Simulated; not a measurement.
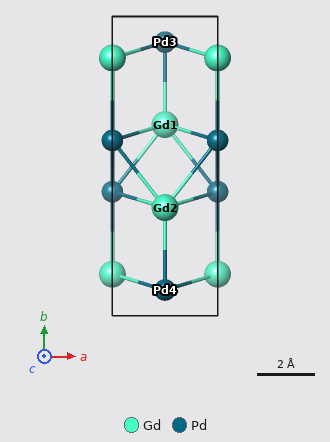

Fig. 1: The starting structure (ball-and-stick view of the cell 2 times as large as that of the calculation, set on its symmetry axes, along the c axis; atoms are numbered from 1 in the order of the input). An atom can appear more than once, as a periodic image. Near neighbours in the periodic cell (some may lie outside the picture): Gd has 7 Pd at 2.91 to 3.02 Å; Pd has 7 Gd at 2.91 to 3.02 Å and 2 Pd at 2.91 Å.

Run report: GdPd, geometry relaxation (part 1 of 2)

The run: geometry relaxation of GdPd (Cmcm, 4 atoms in the cell). Method and program: DFT PBE + D3(BJ)+U, scalar-relativistic, plane waves, PAW, Ueff = 6 eV on Gd f, spin-polarised.

It belongs to a series of runs on one base structure; here: volume 22.318 Å³/atom. Figures and captions count atoms from 1; the log counts them from 0 in places.

## The input
```yaml
crystal:
  lattice:
    - [1.8593139021, -5.2889448497, 0.0]
    - [1.8593139021, 5.2889448497, 0.0]
    - [0.0, 0.0, 4.5389678632]
  atoms:
    - { symbol: Gd, position: [0.8612808344, 0.1387191656, 0.25], spin: 7.82 }
    - { symbol: Gd, position: [0.1387191656, 0.8612808344, 0.75], spin: 7.82 }
    - { symbol: Pd, position: [0.5857625399, 0.4142374601, 0.25] }
    - { symbol: Pd, position: [0.4142374601, 0.5857625399, 0.75] }
basis:
  ecutwfc: 420
  ecutrho_ratio: 4
kpoints:
  mp_grid: { grid: [8, 8, 8] }
hamiltonian:
  xc: pbe
  dispersion: d3bj
  hubbard:
    sites:
      - { species: Gd, l: f, u_eff: 6.0, starting_ns: start.occupation_matrices }
    ns_hold: { iters: 6 }
scf:
  occupations: { method: gaussian, width: 0.05 }
  lower_state_search: "off"
output:
  forces: true
  stress: true
  eigenvalues: true
  populations: true
magnetization:
  spin_polarized: true
relax:
  f_tol: 0.01
  max_steps: 40
  cell: { stress_tol: 0.1, fix: [volume] }
```

Hardware: 4 threads of Arm Neoverse V1, 24 GiB of memory available, shared host.

Launched with:
```bash
dft run input.yaml --threads 4 --pin off --max-ram 6144MiB --backend cpu --events-out ev --progress --plain --runs-dir out
```

## What the program printed
```
Gd: projections on atomic orbitals take those of the free atom [Kr 4d10] 4f7 5s2 5p6 5d1 6s2, of charge +0.00 (hamiltonian.pseudopotentials.projection_atoms); the dataset's partial waves leave at most 2.5e-4 of an orbital's norm unspanned inside its sphere
Pd: projections on atomic orbitals take those of the free atom [Ar 3d10] 4s2 4p6 4d10, of charge +0.00 (hamiltonian.pseudopotentials.projection_atoms); the dataset's partial waves leave at most 1.0e-5 of an orbital's norm unspanned inside its sphere
hamiltonian.hubbard.sites[].starting_ns: atoms 0, 1 take their starting occupation matrices from start.occupation_matrices, whose run converged (SHA-256 )
Engine: dft, aarch64-unknown-linux-gnu
Pseudopotentials: kind: paw
Pseudopotential: Gd, paw, valence charge 18, recommended cutoff 420 eV (normal), Gd.paw
Pseudopotential: Pd, paw, valence charge 18, recommended cutoff 420 eV (normal), Pd.paw
Functional definition: PBE
  parameter kappa = 0.804
  parameter beta = 0.06672455060314922
  exchange = pbe_x(kappa = kappa, mu = beta*pi^2/3)
  correlation = pbe_c(beta = beta)
Crystal: 4 atoms, lattice volume = 89.271 Å³
Basis set: ecut = 420 eV, 1725 PW (Γ), exchange–correlation on 80×80×64 points (8 copies of the dense FFT grid, shifted against one another)
Bands: 53, of which v1, the nominal top of the filled ones, is band 36 counted from 1 (35 counted from 0)
Symmetry: 8 space group operations
Space group: Cmcm (ITA 63), of the structure as read, at distance tolerance 4.5e-5 Å
Magnetic group: BNS 63.457 (UNI 555), of the structure as read, at distance tolerance 4.5e-5 Å
k-points: 105 of 512
Non-local potential: Gd, projectors of the file, l = 0: 3, l = 1: 2, l = 2: 2, l = 3: 3
Non-local potential: Pd, projectors of the file, l = 0: 2, l = 1: 2, l = 2: 2, l = 3: 1
PAW form: soft (Blöchl's): semilocal exchange-correlation on the pseudo side does not see the compensation charge
PAW one-centre angular grid: Gd, 590 points (default); XC on 64 Gauss nodes
PAW one-centre angular grid: Pd, 590 points (default); XC on 64 Gauss nodes
Initial density: superposition of atomic densities (chi_scale 0.1, normalization cell, long waves kept (reshape's long-wave potential 0.00 eV rms))
Starting moments: Σ|m| = 15.64 μB on 2 of 4 sites
Initial wavefunctions: pseudopotential atomic-orbital guess
Functional: x = pbe(κ = 0.804, μ = 0.2195149727645171), c = pbe(β = 0.06672455060314922)
SCF iter   1: F=—  HF=-32647.304448 eV  |F-HF|=—  |Δ(HF+E_count)|=         —  Δρ=4.40e-1 (↑3.50e-1 ↓4.40e-1)  dr2=9.33e2  dr2_m=8.48e0  M=8.771 μB ∫|m|=9.277 μB  β_m=0.30  ethr=3.10e-3  ⟨swp⟩=6.1  Hψ=35819  notcnv=0  defer=18
preconditioner: auto → Kerker (q_TF=auto, 2.632 Å⁻¹)  [metal: Δε(μ)=0.000 eV  Ē_g=11.058 eV  σ=0.050 eV  W_gap=0.00  n_scr=26 (ndim 8)  ℏωp=28.3 eV  f_vac=0.000  D(μ)=54.28/eV (n_scr^D=1716)]
spin=Collinear: Kerker preconditioning applied to the charge; magnetization (m = ρ↑ − ρ↓) channel mixes plain (no charge-response kernel on spin).
SCF iter   2: F=—  HF=-32660.313348 eV  |F-HF|=—  |Δ(HF+E_count)|=    1.30e1  Δρ=4.93e-1 (↑4.93e-1 ↓3.18e-1)  dr2=5.30e2  dr2_m=1.03e1  M=6.641 μB ∫|m|=6.707 μB  β_m=0.30  ethr=3.10e-3  ⟨swp⟩=8.3  Hψ=39143  notcnv=0  defer=1081
SCF iter   3: F=—  HF=-32609.956529 eV  |F-HF|=—  |Δ(HF+E_count)|=    5.04e1  Δρ=2.70e-1 (↑2.40e-1 ↓2.70e-1)  dr2=3.39e0  dr2_m=5.25e1  M=14.932 μB ∫|m|=15.150 μB  β_m=1.00  ethr=3.10e-3  ⟨swp⟩=6.0  Hψ=41074  notcnv=0  defer=855
SCF iter   4: F=—  HF=-32602.018216 eV  |F-HF|=—  |Δ(HF+E_count)|=    7.94e0  Δρ=3.44e-2 (↑1.88e-2 ↓3.44e-2)  dr2=1.46e0  dr2_m=1.81e-1  M=14.885 μB ∫|m|=15.115 μB  β_m=1.00  ethr=3.10e-3  ⟨swp⟩=2.6  Hψ=21947  notcnv=0  defer=847
SCF iter   5: F=—  HF=-32608.482051 eV  |F-HF|=—  |Δ(HF+E_count)|=    6.46e0  Δρ=1.05e-2 (↑1.05e-2 ↓9.87e-3)  dr2=3.46e-1  dr2_m=3.75e-4  M=14.800 μB ∫|m|=15.032 μB  β_m=0.30  ethr=2.03e-3  ⟨swp⟩=2.8  Hψ=23303  notcnv=0  defer=853
Mixer restart at iter 5: flushing history
spin-set hold released at iteration 5 (site moments contracting): the magnetisation degrees of freedom join the quasi-Newton model from the next iteration; the mixer history was flushed
SCF iter   6: F=—  HF=-32612.119924 eV  |F-HF|=—  |Δ(HF+E_count)|=    3.64e0  Δρ=6.85e-3 (↑6.85e-3 ↓5.16e-3)  dr2=1.29e-1  dr2_m=1.63e-3  M=14.775 μB ∫|m|=14.995 μB  β_m=0.65  ethr=4.81e-4  ⟨swp⟩=2.3  Hψ=20236  notcnv=0  defer=847
SCF iter   7: F=—  HF=-32615.467713 eV  |F-HF|=—  |Δ(HF+E_count)|=    3.35e0  Δρ=6.32e-3 (↑6.32e-3 ↓3.62e-3)  dr2=6.51e-2  dr2_m=7.07e-3  M=14.704 μB ∫|m|=14.903 μB  β_m=0.65  ethr=1.79e-4  ⟨swp⟩=4.3  Hψ=26937  notcnv=0  defer=878
Mixer restart at iter 7: flushing history
SCF iter   8: F=—  HF=-32615.442509 eV  |F-HF|=—  |Δ(HF+E_count)|=         —  Δρ=1.53e-3 (↑1.53e-3 ↓1.17e-3)  dr2=5.12e-3  dr2_m=8.02e-4  M=14.709 μB ∫|m|=14.899 μB  β_m=0.65  ethr=9.04e-5  ⟨swp⟩=3.5  Hψ=23189  notcnv=0  defer=850
SCF iter   9: F=—  HF=-32615.442097 eV  |F-HF|=—  |Δ(HF+E_count)|=   4.12e-4  Δρ=7.00e-4 (↑6.70e-4 ↓7.00e-4)  dr2=1.77e-3  dr2_m=1.38e-4  M=14.706 μB ∫|m|=14.893 μB  β_m=0.82  ethr=7.11e-6  ⟨swp⟩=1.8  Hψ=15925  notcnv=0  defer=843
SCF iter  10: F=—  HF=-32615.441947 eV  |F-HF|=—  |Δ(HF+E_count)|=   1.50e-4  Δρ=3.49e-4 (↑3.49e-4 ↓2.98e-4)  dr2=4.32e-4  dr2_m=2.31e-6  M=14.702 μB ∫|m|=14.886 μB  β_m=0.80  ethr=2.46e-6  ⟨swp⟩=2.4  Hψ=18559  notcnv=0  defer=844
SCF iter  11: F=—  HF=-32615.441915 eV  |F-HF|=—  |Δ(HF+E_count)|=   3.24e-5  Δρ=1.65e-4 (↑1.65e-4 ↓1.58e-4)  dr2=1.20e-4  dr2_m=1.21e-6  M=14.701 μB ∫|m|=14.885 μB  β_m=0.85  ethr=6.00e-7  ⟨swp⟩=2.1  Hψ=14353  notcnv=0  defer=844
SCF iter  12: F=—  HF=-32615.441906 eV  |F-HF|=—  |Δ(HF+E_count)|=   9.03e-6  Δρ=6.61e-5 (↑5.46e-5 ↓6.61e-5)  dr2=2.08e-5  dr2_m=7.32e-8  M=14.701 μB ∫|m|=14.883 μB  β_m=0.77  ethr=1.67e-7  ⟨swp⟩=1.8  Hψ=13938  notcnv=0  defer=843
SCF iter  13: F=—  HF=-32615.441904 eV  |F-HF|=—  |Δ(HF+E_count)|=   1.49e-6  Δρ=1.80e-5 (↑1.57e-5 ↓1.80e-5)  dr2=1.87e-6  dr2_m=2.13e-8  M=14.700 μB ∫|m|=14.883 μB  β_m=0.75  ethr=2.89e-8  ⟨swp⟩=2.3  Hψ=16515  notcnv=0  defer=842
SCF iter  14: F=—  HF=-32615.441904 eV  |F-HF|=—  |Δ(HF+E_count)|=   1.80e-7  Δρ=7.19e-6 (↑4.17e-6 ↓7.19e-6)  dr2=1.95e-7  dr2_m=3.96e-9  M=14.700 μB ∫|m|=14.883 μB  β_m=0.87  ethr=2.60e-9  ⟨swp⟩=2.1  Hψ=16274  notcnv=0  defer=842
iter 15 did not close the SCF: its close was put off until two iterations running show no level that it waits for move by more than its bar (scf_convergence_deferred on its scf_iter line)
SCF iter  15: F=-32615.441904 eV  HF=-32615.441904 eV  |F-HF|=3.20e-10  |Δ(HF+E_count)|=   3.61e-9  Δρ=1.21e-6 (↑1.21e-6 ↓1.17e-6)  dr2=5.95e-9  dr2_m=1.95e-10  M=14.700 μB ∫|m|=14.882 μB  β_m=0.94  ethr=1.39e-10  ⟨swp⟩=12.9  Hψ=55199  notcnv=0
iter 16 did not close the SCF: its close was put off until two iterations running show no level that it waits for move by more than its bar (scf_convergence_deferred on its scf_iter line)
SCF iter  16: F=-32615.441904 eV  HF=-32615.441904 eV  |F-HF|=6.55e-11  |Δ(HF+E_count)|=   1.71e-9  Δρ=2.91e-7 (↑2.91e-7 ↓2.75e-7)  dr2=2.43e-10  dr2_m=1.26e-11  M=14.700 μB ∫|m|=14.882 μB  β_m=0.97  ethr=8.26e-12  ⟨swp⟩=1.1  Hψ=28219  notcnv=0
SCF iter  17: F=-32615.441904 eV  HF=-32615.441904 eV  |F-HF|=0.00e0  |Δ(HF+E_count)|=  5.09e-11  Δρ=4.71e-8 (↑4.51e-8 ↓4.71e-8)  dr2=5.41e-12  dr2_m=8.41e-14  M=14.700 μB ∫|m|=14.882 μB  ethr=1.00e-12  ⟨swp⟩=1.0  Hψ=25184  notcnv=0
SCF 1 converged in 17 iterations: F = -32615.441904 eV  dr2 = 5.41e-12
  greatest PAW one-centre occupation: 0.999 electrons in one spin orbital (limit 2), on the Gd atom at site 1 (counted from 0), in its partial waves of l = 0
relax step   1: F+E_penalty+E_count = -32615.44190404 eV  Δ(F+E_penalty+E_count) = +0.000e0 eV  max|allowed force component| = 1.767e-2 eV/Å  Δτ_max = 0.0000 Å  P = -0.060 GPa  Ω = 89.271 Å³  fix = [volume]  reactions: volume -0.060 GPa  (17 SCF iters, dr2 threshold 1.00e-7 eV, accepted)
Initial density: handed on by an earlier stage of this run
Starting moments: Σ|m| = 15.64 μB on 2 of 4 sites; this step starts from the density that it was given
Initial wavefunctions: those handed on with the density
iter 1 solved again at ethr=6.09e-7 eV; its pass at ethr=3.10e-3 eV (dr2=4.38e-4 eV) is discarded
SCF iter   1: F=—  HF=-32615.439718 eV  |F-HF|=—  |Δ(HF+E_count)|=         —  Δρ=3.02e-3 (↑2.55e-3 ↓3.02e-3)  dr2=4.63e-4  dr2_m=6.33e-3  M=14.702 μB ∫|m|=14.884 μB  β_m=0.30  ethr=6.09e-7  ⟨swp⟩=2.2  Hψ=44333  notcnv=0
preconditioner: auto → Kerker (q_TF=auto, 2.632 Å⁻¹)  [metal: Δε(μ)=0.014 eV  Ē_g=11.866 eV  σ=0.050 eV  W_gap=0.16  n_scr=26 (ndim 8)  ℏωp=28.3 eV  f_vac=0.000  D(μ)=2.25/eV (n_scr^D=12)]
spin=Collinear: Kerker preconditioning applied to the charge; magnetization (m = ρ↑ − ρ↓) channel mixes plain (no charge-response kernel on spin).
SCF iter   2: F=—  HF=-32615.440750 eV  |F-HF|=—  |Δ(HF+E_count)|=   1.03e-3  Δρ=2.19e-3 (↑1.86e-3 ↓2.19e-3)  dr2=2.73e-4  dr2_m=3.33e-3  M=14.702 μB ∫|m|=14.884 μB  β_m=0.65  ethr=6.09e-7  ⟨swp⟩=2.0  Hψ=12786  notcnv=0
SCF iter   3: F=—  HF=-32615.441934 eV  |F-HF|=—  |Δ(HF+E_count)|=   1.18e-3  Δρ=6.65e-5 (↑6.36e-5 ↓6.65e-5)  dr2=3.19e-5  dr2_m=4.50e-7  M=14.702 μB ∫|m|=14.884 μB  β_m=0.70  ethr=3.80e-7  ⟨swp⟩=2.0  Hψ=17014  notcnv=0
SCF iter   4: F=—  HF=-32615.441931 eV  |F-HF|=—  |Δ(HF+E_count)|=   3.58e-6  Δρ=4.06e-5 (↑3.61e-5 ↓4.06e-5)  dr2=8.47e-6  dr2_m=9.70e-8  M=14.702 μB ∫|m|=14.884 μB  β_m=0.72  ethr=4.43e-8  ⟨swp⟩=2.0  Hψ=13621  notcnv=0
SCF iter   5: F=—  HF=-32615.441931 eV  |F-HF|=—  |Δ(HF+E_count)|=   9.29e-8  Δρ=1.28e-5 (↑1.06e-5 ↓1.28e-5)  dr2=1.67e-6  dr2_m=8.57e-9  M=14.702 μB ∫|m|=14.884 μB  β_m=0.85  ethr=1.18e-8  ⟨swp⟩=2.0  Hψ=13633  notcnv=0
SCF iter   6: F=—  HF=-32615.441931 eV  |F-HF|=—  |Δ(HF+E_count)|=   2.43e-7  Δρ=4.28e-6 (↑3.88e-6 ↓4.28e-6)  dr2=1.62e-7  dr2_m=1.32e-9  M=14.702 μB ∫|m|=14.884 μB  β_m=0.93  ethr=2.32e-9  ⟨swp⟩=2.0  Hψ=14161  notcnv=0
SCF iter   7: F=—  HF=-32615.441931 eV  |F-HF|=—  |Δ(HF+E_count)|=   1.14e-8  Δρ=2.97e-6 (↑2.97e-6 ↓1.54e-6)  dr2=1.42e-8  dr2_m=1.03e-9  M=14.702 μB ∫|m|=14.884 μB  β_m=0.93  ethr=2.71e-11  ⟨swp⟩=3.4  Hψ=45281  notcnv=0
Mixer restart at iter 7: flushing history
SCF iter   8: F=—  HF=-32615.441931 eV  |F-HF|=—  |Δ(HF+E_count)|=         —  Δρ=5.66e-7 (↑4.47e-7 ↓5.66e-7)  dr2=1.03e-9  dr2_m=2.13e-11  M=14.702 μB ∫|m|=14.884 μB  β_m=0.93  ethr=1.97e-11  ⟨swp⟩=2.0  Hψ=16984  notcnv=0
SCF iter   9: F=-32615.441931 eV  HF=-32615.441931 eV  |F-HF|=2.18e-11  |Δ(HF+E_count)|=   2.59e-9  Δρ=2.89e-7 (↑2.15e-7 ↓2.89e-7)  dr2=3.32e-10  dr2_m=3.83e-12  M=14.702 μB ∫|m|=14.884 μB  ethr=1.43e-12  ⟨swp⟩=3.0  Hψ=24959  notcnv=0
SCF 2 converged in 9 iterations: F = -32615.441931 eV  dr2 = 3.32e-10
relax step   2: F+E_penalty+E_count = -32615.44193071 eV  Δ(F+E_penalty+E_count) = -2.667e-5 eV  max|allowed force component| = 2.605e-2 eV/Å  Δτ_max = 0.0045 Å  P = -0.105 GPa  Ω = 89.271 Å³  energy of the carried Pulay correction = +1.744e-17 eV  fix = [volume]  reactions: volume -0.105 GPa  (9 SCF iters, dr2 threshold 1.95e-8 eV, accepted)
iter 1 solved again at ethr=6.75e-7 eV; its pass at ethr=3.10e-3 eV (dr2=4.86e-4 eV) is discarded
SCF iter   1: F=—  HF=-32615.441087 eV  |F-HF|=—  |Δ(HF+E_count)|=         —  Δρ=2.04e-3 (↑1.73e-3 ↓2.04e-3)  dr2=5.10e-4  dr2_m=2.87e-3  M=14.700 μB ∫|m|=14.882 μB  β_m=0.30  ethr=6.75e-7  ⟨swp⟩=2.0  Hψ=35924  notcnv=0
preconditioner: auto → Kerker (q_TF=auto, 2.632 Å⁻¹)  [metal: Δε(μ)=0.014 eV  Ē_g=11.869 eV  σ=0.050 eV  W_gap=0.16  n_scr=26 (ndim 8)  ℏωp=28.3 eV  f_vac=0.000  D(μ)=2.27/eV (n_scr^D=12)]
spin=Collinear: Kerker preconditioning applied to the charge; magnetization (m = ρ↑ − ρ↓) channel mixes plain (no charge-response kernel on spin).
SCF iter   2: F=—  HF=-32615.441520 eV  |F-HF|=—  |Δ(HF+E_count)|=   4.33e-4  Δρ=1.47e-3 (↑1.26e-3 ↓1.47e-3)  dr2=2.97e-4  dr2_m=1.51e-3  M=14.700 μB ∫|m|=14.882 μB  β_m=0.65  ethr=6.75e-7  ⟨swp⟩=2.0  Hψ=11764  notcnv=0
SCF iter   3: F=—  HF=-32615.442014 eV  |F-HF|=—  |Δ(HF+E_count)|=   4.94e-4  Δρ=5.00e-5 (↑5.00e-5 ↓4.90e-5)  dr2=1.19e-5  dr2_m=2.79e-7  M=14.699 μB ∫|m|=14.882 μB  β_m=0.70  ethr=4.12e-7  ⟨swp⟩=2.0  Hψ=17012  notcnv=0
SCF iter   4: F=—  HF=-32615.442014 eV  |F-HF|=—  |Δ(HF+E_count)|=   1.24e-7  Δρ=2.86e-5 (↑2.56e-5 ↓2.86e-5)  dr2=3.35e-6  dr2_m=4.53e-8  M=14.699 μB ∫|m|=14.882 μB  β_m=0.72  ethr=1.66e-8  ⟨swp⟩=2.0  Hψ=14153  notcnv=0
SCF iter   5: F=—  HF=-32615.442014 eV  |F-HF|=—  |Δ(HF+E_count)|=   6.53e-7  Δρ=7.91e-6 (↑7.24e-6 ↓7.91e-6)  dr2=6.37e-7  dr2_m=3.25e-9  M=14.699 μB ∫|m|=14.881 μB  β_m=0.77  ethr=4.65e-9  ⟨swp⟩=2.1  Hψ=14477  notcnv=0
SCF iter   6: F=—  HF=-32615.442014 eV  |F-HF|=—  |Δ(HF+E_count)|=   8.45e-8  Δρ=3.60e-6 (↑3.14e-6 ↓3.60e-6)  dr2=1.23e-7  dr2_m=1.33e-9  M=14.699 μB ∫|m|=14.881 μB  β_m=0.88  ethr=8.85e-10  ⟨swp⟩=1.7  Hψ=13147  notcnv=0
SCF iter   7: F=-32615.442014 eV  HF=-32615.442014 eV  |F-HF|=1.32e-8  |Δ(HF+E_count)|=   1.48e-8  Δρ=1.97e-6 (↑1.97e-6 ↓1.08e-6)  dr2=6.46e-9  dr2_m=4.24e-10  M=14.699 μB ∫|m|=14.881 μB  ethr=5.89e-11  ⟨swp⟩=5.6  Hψ=40466  notcnv=0
SCF 3 converged in 7 iterations: F = -32615.442014 eV  dr2 = 6.46e-9
relax step   3: F+E_penalty+E_count = -32615.44201373 eV  Δ(F+E_penalty+E_count) = -8.302e-5 eV  max|allowed force component| = 2.308e-3 eV/Å  Δτ_max = 0.0030 Å  P = -0.086 GPa  Ω = 89.271 Å³  energy of the carried Pulay correction = +8.718e-18 eV  fix = [volume]  reactions: volume -0.086 GPa  (7 SCF iters, dr2 threshold 4.24e-8 eV, accepted)
Initial wavefunctions: pseudopotential atomic-orbital guess (no wavefunctions were taken with the density)
iter 1 solved again at ethr=1.53e-8 eV; its pass at ethr=3.10e-3 eV (dr2=1.10e-5 eV) is discarded
```
